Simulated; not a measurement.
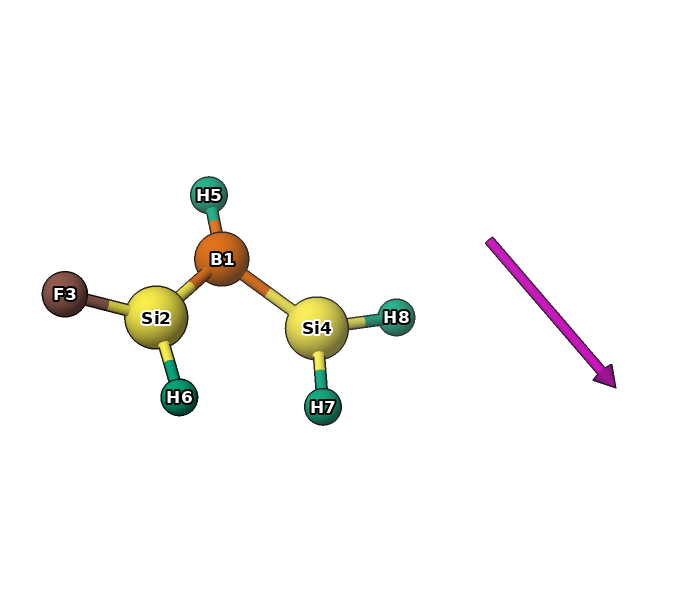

The arrow beside the molecule shows the direction of the dipole moment, from the negative to the positive end (its length means nothing). Computed geometry: PBE0-D4/def2-TZVP optimisation. No frequency run is at hand to confirm it as a minimum. Properties computed with RKS PBE0-D4/def2-TZVP.

Q: How large is the dipole moment?

A: 1.68 D; it points from the side of F3, H5 to the side of H7 (the outermost atoms at the two ends).

The PBE0-D4/def2-TZVP run behind this (8 atoms in its input) took 22 s of wall time on 2 threads of Arm Neoverse V2. The host was shared, and the program was a development build.
